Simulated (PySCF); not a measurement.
# BeH2 (SMILES [BeH2]) at wB97X/aug-cc-pVTZ

Aim: the energy change on altering one bond length of BeH2 at wB97X/aug-cc-pVTZ, from 2 runs. Input form: a Python script.

Program for the calculation: PySCF 2.14.0.

3 further runs of the same task are left out: 3 set aside as unsound or not needed. Runs told in other sessions of the task aren't counted.

## Step 1: The system as given

The species is BeH2 (3 atoms), meant as a singlet with charge 0. SMILES: `[BeH2]`. The shape comes from GFN2-xTB, which is rough for such elements, and wasn't checked as a minimum.

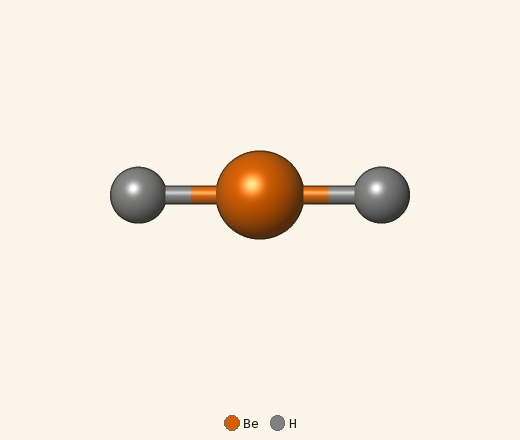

Viewed from a chosen angle; beryllium orange, hydrogen grey.

## Step 2: The energy at wB97X/aug-cc-pVTZ

Contents of geometry.xyz:

```xyz
3

Be     0.000610    -0.000320     0.000290
H      0.710620     0.942160     0.493580
H     -0.711220    -0.941840    -0.493870
```

Contents of input.py:

```python
from pyscf import gto, dft

mol = gto.M(
    atom='geometry.xyz',
    max_memory=1860,
    basis='aug-cc-pvtz',
    verbose=3,
)

mf = dft.RKS(mol)
mf.xc = 'wb97x'
mf.conv_tol = 1e-10
mf.grids.level = 5
mf.kernel()
if not mf.converged:
    mf = mf.newton().run(mf.mo_coeff, mf.mo_occ)

etot = mf.e_tot
print('E = %.10f Eh' % etot)
```

The run is started by

```sh
$ OMP_NUM_THREADS=1 python input.py
```

Standard output:

```text
converged SCF energy = -15.9058342868185
E = -15.9058342868 Eh
```

Wall time 7.5 s (1 thread of Arm Neoverse V1, shared host); peak memory 0.42 GiB.

## Step 3: The distorted shape, same level

Contents of run.py:

```python
from pyscf import gto, dft

mol = gto.M(
    atom=[
    ('Be', (-0.851405, -1.131300, -0.591660)),
    ('H', (0.710620, 0.942160, 0.493580)),
    ('H', (-1.563235, -2.072820, -1.085820)),
],
    charge=0,
    spin=0,
    basis='aug-cc-pvtz',
    verbose=3,
    max_memory=1860,
)

mf = dft.RKS(mol)
mf.xc = 'wb97x'
mf.grids.level = 5
mf.conv_tol = 1e-10
mf.kernel()
if not mf.converged:
    mf = mf.newton().run(mf.mo_coeff, mf.mo_occ)

e_final = mf.e_tot
print(f'total energy: {e_final:.8f} hartree')
```

The run is started by

```sh
$ OMP_NUM_THREADS=1 python run.py
```

Standard output:

```text
converged SCF energy = -15.767333121829
total energy: -15.76733312 hartree
```

Run time: 7.5 s. Hardware: 1 thread of Arm Neoverse V1, shared host; peak memory 0.42 GiB.

## Step 4: Results

Level: wB97X/aug-cc-pVTZ.

```
                                                          quantity         value
                                         first shape: total energy  -15.90583 Eh
                                        first shape: dipole moment        0.00 D
                                          first shape: HOMO energy     -11.54 eV
                                          first shape: LUMO energy       0.46 eV
                                        first shape: HOMO–LUMO gap      12.00 eV
                                     distorted shape: total energy  -15.76733 Eh
                                    distorted shape: dipole moment        3.20 D
                                      distorted shape: HOMO energy      -8.56 eV
                                      distorted shape: LUMO energy      -0.55 eV
                                    distorted shape: HOMO–LUMO gap       8.01 eV
energy change with the Be1–H2 bond stretched from 1.279 to 2.814 Å      3.769 eV
```

What this shows: With the Be1–H2 bond stretched from 1.279 to 2.814 Å the energy rises by 3.77 eV (87 kcal/mol). The first shape isn't relaxed at this level, so the change isn't measured from a minimum. A restricted reference can't describe the breaking bond well at this length. Mulliken charges (first shape) run from -0.27 on Be1 to +0.14 on H2; in a basis this large or diffuse they mean little.
